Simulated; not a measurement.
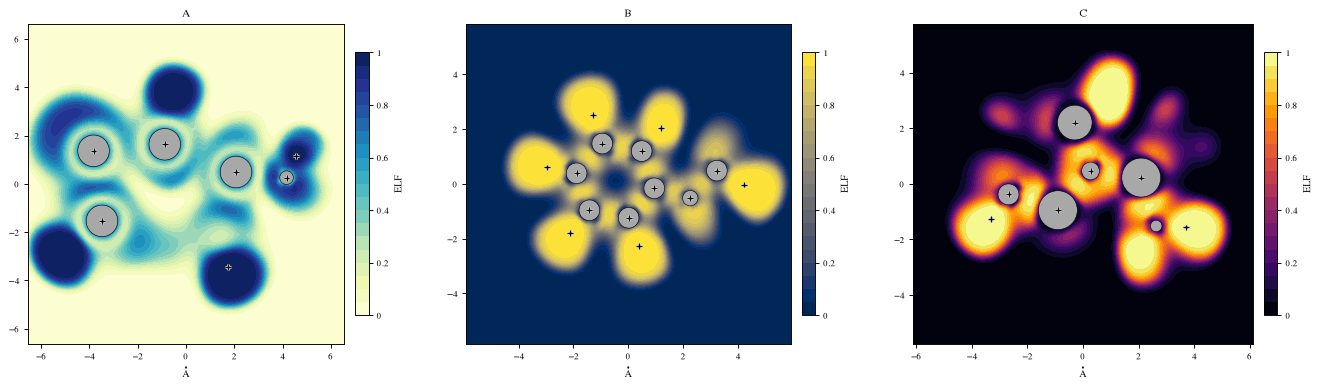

The ELF of 3 systems, each on a plane through atoms (crosses mark nuclei in the plane; grey discs cover the cores).

These are results of an electronic-structure code, UKS PBE0-D4/def2-TZVP, not measurements.

System 1: C14H16O2W (W(C6H5OMe)2) (triplet), the plane of atoms C2, C9 and H17. Geometry: PBE-D4/def2-SVP; core potentials replace the inner electrons of W.

```xyz
33

W     0.4740    0.0665    0.0009
C    -0.7221    0.9122    1.8585
O    -1.8591    1.6629    1.9051
C    -1.7486    3.0536    1.6698
C    -0.9188   -0.5024    1.7686
C     0.2335   -1.3983    1.7446
C     1.5565   -0.8591    1.7872
C     1.7543    0.5598    1.7945
C     0.6002    1.4621    1.8309
H    -2.7779    3.4579    1.6942
H    -1.2972    3.2618    0.6728
H    -1.1459    3.5660    2.4527
H    -1.9432   -0.8883    1.6972
H     0.0754   -2.4829    1.6807
H     2.4252   -1.5312    1.7364
H     2.7674    0.9826    1.7716
H     0.7684    2.5448    1.8200
C    -0.4362   -1.0747   -1.8607
O    -1.3224   -2.1093   -1.9112
C    -0.8344   -3.4160   -1.6748
C    -1.0149    0.2311   -1.7724
C    -0.1538    1.4095   -1.7444
C     1.2667    1.2552   -1.7817
C     1.8474   -0.0544   -1.7876
C     0.9863   -1.2395   -1.8278
H    -1.7126   -4.0880   -1.7029
H    -0.3469   -3.4925   -0.6760
H    -0.1110   -3.7423   -2.4551
H    -2.1061    0.3201   -1.7050
H    -0.6044    2.4087   -1.6818
H     1.9167    2.1404   -1.7280
H     2.9376   -0.1821   -1.7606
H     1.4459   -2.2341   -1.8158
```

System 2: H16O4Sn10 (Sn10H16 hole sphere) (charge −1, doublet), the plane of atoms Sn9, Sn4 and Sn10. Geometry: PBE-D4/def2-SVP; core potentials replace the inner electrons of Sn.

```csv
atom,x (Å),y (Å),z (Å)
Sn,-2.2678,1.2061,-1.2276
Sn,1.6313,-1.4966,-1.3144
Sn,-1.3077,-2.0987,2.4728
Sn,2.2511,2.5528,1.3405
Sn,-3.2046,-0.6042,0.7826
Sn,-0.1003,-3.2558,0.1081
Sn,-0.0272,0.3291,-2.7354
Sn,-0.9702,3.5752,-0.3630
Sn,3.4540,0.2965,-0.0748
Sn,0.1391,0.7138,2.3020
O,2.6761,-2.5083,-2.7759
O,-2.6343,-3.6845,2.8757
O,2.1955,0.8302,3.1083
O,1.0952,3.3290,-0.6818
H,-3.4465,1.9348,-2.3211
H,2.0846,-3.2040,-3.1239
H,-3.2605,-3.3576,3.5537
H,2.7151,0.0507,2.8218
H,-4.2825,-1.5590,-0.2300
H,-4.3638,0.4470,1.5988
H,-1.1617,-3.9001,-1.1348
H,0.9347,-4.6313,0.4591
H,-0.5418,-0.1296,-4.3439
H,0.8976,1.8103,-3.0533
H,1.2206,2.7975,-1.5022
H,-1.2553,5.0016,-1.3467
H,4.6891,0.5144,-1.3031
H,4.2859,-0.6966,1.1256
H,-0.8902,4.1392,1.2817
H,-0.5554,1.5981,3.7012
```

System 3: C8H25NSi3 (charge +1, doublet), the plane of atoms Si1, N11 and Si16. Geometry: r2SCAN-D4/def2-SVP.

```csv
atom,x (Å),y (Å),z (Å)
Si,0.5471,1.7454,0.8167
H,0.1457,1.7122,2.2469
C,2.4142,1.7685,0.6595
H,2.7697,2.7201,1.0904
H,2.7509,1.7197,-0.3864
H,2.8775,0.9453,1.2232
C,-0.3281,3.1573,-0.0334
H,0.1444,3.4658,-0.9753
H,-0.2869,4.0126,0.6627
H,-1.3920,2.9410,-0.2176
N,0.0275,0.1207,0.1533
Si,-0.4916,-1.1172,1.4116
C,-0.6349,-2.8504,0.7389
C,0.7851,-1.1195,2.7806
C,-2.1659,-0.4561,1.9575
Si,-0.0288,-0.2281,-1.6468
C,0.4837,1.2506,-2.6618
C,-1.8227,-0.6414,-2.0126
C,1.1673,-1.6385,-1.9513
H,0.3515,-3.3028,0.5547
H,-1.2500,-2.9638,-0.1644
H,-1.1155,-3.4513,1.5306
H,1.7778,-1.4048,2.3979
H,0.4779,-1.8988,3.4994
H,0.8726,-0.1742,3.3327
H,-2.8910,-0.4566,1.1296
H,-2.5403,-1.1375,2.7410
H,-2.1065,0.5559,2.3838
H,-0.2700,2.0512,-2.6682
H,0.5843,0.8981,-3.7030
H,1.4570,1.6814,-2.3817
H,-2.4717,0.2233,-1.8032
H,-1.8936,-0.8576,-3.0925
H,-2.2098,-1.5132,-1.4679
H,1.2418,-1.7628,-3.0453
H,0.8484,-2.5972,-1.5231
H,2.1745,-1.3972,-1.5765
```

Question: Which map belongs to which system?

Answer: Panel A is system 2, H16O4Sn10: the plane holds Sn, O and H. O–H (0.98 Å): the ELF climbs to about 1 towards the hydrogen, as it does in any bond to H; an ordinary covalent bond to hydrogen. Panel B is system 1, C14H16O2W: the plane holds C, O and H. C–O (1.36 Å): the ELF peaks at about 0.90 between the atoms: a shared but strongly polarised pair. Panel C is system 3, C8H25NSi3: the plane holds Si, N, C and H. Si–N (1.83 Å): the ELF peaks at about 0.95 between the atoms: a polar covalent bond.

Timing: 3 timed runs behind this (PBE0-D4/def2-TZVP single point; inputs of 30 to 37 atoms) took 3.3 to 11 s of wall time each, on one NVIDIA H100 GPU, with 2 threads of AMD EPYC 7R13. Launch command of the longest: `dft run in.yaml --threads 2 --pin off --events-out ev --progress --plain --max-ram 22528MiB --backend cuda --devices 0, --max-vram 18GiB`. The hosts and some GPUs were shared, so the times are rough. The program was a development build.
